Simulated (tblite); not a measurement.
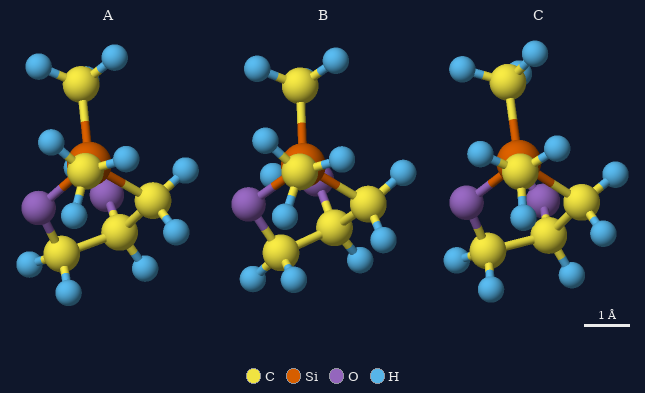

3 geometries from one relaxation of C5H12O2Si, in shuffled order. The picture is a ball-and-stick view, seen from a free direction.

Level of theory: GFN2-xTB geometry optimisation, gas phase (tblite 0.8.0). 

Order the frames from highest to lowest energy.

B, A, C. They are steps 0, 27, 98, at +76.6 kJ/mol, +4.07 kJ/mol relative to the last. The largest move after the best rigid fit is that of an H atom, 0.72 Å. Largest moves by element: H 0.72 Å, O 0.67 Å, C 0.19 Å, Si 0.11 Å. Some distances before and after: O–Si 2.739 → 3.321 Å, O–Si 1.724 → 1.651 Å, C–Si 1.853 → 1.900 Å, H–O 0.999 → 0.965 Å. Bond angles that change, for instance: Si–O–C 100.8° → 113.9°, O–C–H 114.6° → 105.2°, H–C–H 114.3° → 107.6°. Groups turn about C–O by about 55°, C–C by about 30°, C–O by about 20°. The energy falls by 76.6 kJ/mol in 98 geometry steps.

Timing: the GFN2-xTB geometry optimisation behind this (20 atoms in its input) took 1.3 s of wall time on one thread of Arm Neoverse N1, with a peak memory of 0.18 GiB. The host was shared with other jobs.
